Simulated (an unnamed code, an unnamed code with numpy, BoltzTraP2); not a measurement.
## Li3TeCl (invented, started as antiperovskite): Seebeck coefficient, 900 K against p-type doping, fitted and tested on a withheld row

System: Li3TeCl (invented, started as antiperovskite), 1 Cl, 1 Te and 3 Li in the cell, space group Pm-3m. Cell as run: a = 5.134, b = 5.134, c = 5.134 Å, angles 90.0, 90.0, 90.0°, 5 atoms. From the study “Li3TeCl (invented, started as antiperovskite): band edges, effective masses and transport”.

Method: DFT PBEsol, scalar-relativistic, plane waves, PAW (unnamed code). Settings shared by all rows: cutoff 420 eV. At 300 K and 1e18 cm⁻³ the electrons give a Lorenz number of 2.48e-8 V²/K², against 1.86e-8 for one parabolic band: non-parabolic or further bands raise it, and so does an edge that the interpolation resolves poorly, so the value is rough. The order of the valleys is fragile: by their volume potentials in PBEsol the M valley drops below the Γ valley at a volume change of about -3.8 %. Semilocal functionals usually give gaps that are too small, and light masses that are too light along with them. Spin–orbit coupling is left out, which can shift and split bands of the heavier elements.

Boltzmann transport in rigid bands with a constant relaxation time, without phonon drag. Mean of the diagonal.

Computed values, one withheld:

```tsv
p-type doping (cm⁻³)	Seebeck coefficient, 900 K (μV/K)
1.000e17	1056.5
1.000e18	858.0
3.000e18	763.4
1.000e19	659.7
3.000e19	565.1
1.000e20	461.5
3.000e20	367.5
1.000e21	?
```

Fit the rows given and predict the Seebeck coefficient, 900 K at p-type doping = 1.000e21 cm⁻³.

**Law.** For a non-degenerate semiconductor the Seebeck coefficient moves by (k/e) ln 10 = 198 μV/K for each decade of carriers, a straight line in log10 n. Only rows with |S| over 200 μV/K (a picked bound, near the onset of degeneracy) and past any maximum of |S| are used. In symbols, S = c0 + c1 log10 n, with Seebeck coefficient, 900 K in μV/K.

**Fit.** Least squares on 7 rows: the means are 18.9187 for log10 n and 675.957 for the value; the sums about the means are Sxx = 8.63634 and Sxy = -1711.79. So c1 = Sxy/Sxx = -198.208 and c0 = 675.957 − c1 × 18.9187 = 4425.79.

```tsv
p-type doping (cm⁻³)	log10 n	computed	fit	computed − fit
1.000e17	17	1056.5	1056.25	0.25
1.000e18	18	858.0	858.05	-0.05
3.000e18	18.477	763.4	763.50	-0.10
1.000e19	19	659.7	659.84	-0.14
3.000e19	19.477	565.1	565.29	-0.19
1.000e20	20	461.5	461.63	-0.13
3.000e20	20.477	367.5	367.08	0.42
```

The slope is -198 μV/K a decade, 100 % of the non-degenerate 198.

**Prediction.** At p-type doping = 1.000e21 cm⁻³, log10 n = 21, so the law predicts 263.42 μV/K. The computed value is 266.0 μV/K, 2.58 above the prediction (1.0 % of it). The row lies beyond the fitted rows, so this is an extrapolation. The miss is 12 times the rms residual of the fit, 0.21.

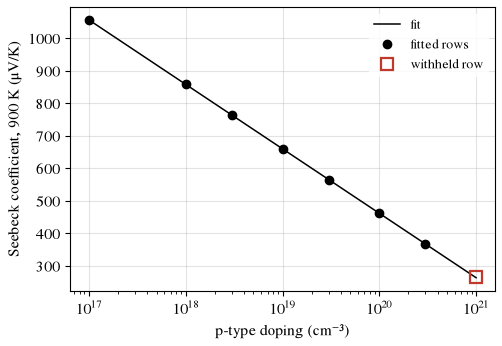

The rows, the fitted law and the withheld row.

Measured cost of this study's runs, whether or not they are used above (unnamed code, PBEsol, Li3TeCl, 5 atoms, cutoff 420 eV), all on 4 threads of AMD EPYC 9R45 (Zen 5), shared host:

| run | k-mesh | dense mesh | runs | wall time |
| --- | --- | --- | --- | --- |
| SCF | 4×4×4 | – | 1 | 0.43 s |
| cell relaxation | 4×4×4 | – | 1 | 2.6 s |
| cell relaxation | 6×6×6 | – | 2 | 0.91 to 1.2 s each |
| SCF, dense-mesh levels and bands, from a saved state | 6×6×6 | 10×10×10 | 1 | 1.2 s |
| SCF and states at listed k-points, from a saved state | 6×6×6 | – | 1 | 1.9 s |

[Launcher and loader lines and one remark on files are left out of these logs.]

[Logs are printed without paths, hosts, clocks, repeated set-up lines and the standing remarks that a program may print on its own settings, such as how far it seeks lower states.]

[Hosts, paths, dates, database ids (printed as entryN), source tags and the programs' standing remarks are cut or masked in the printed files.]
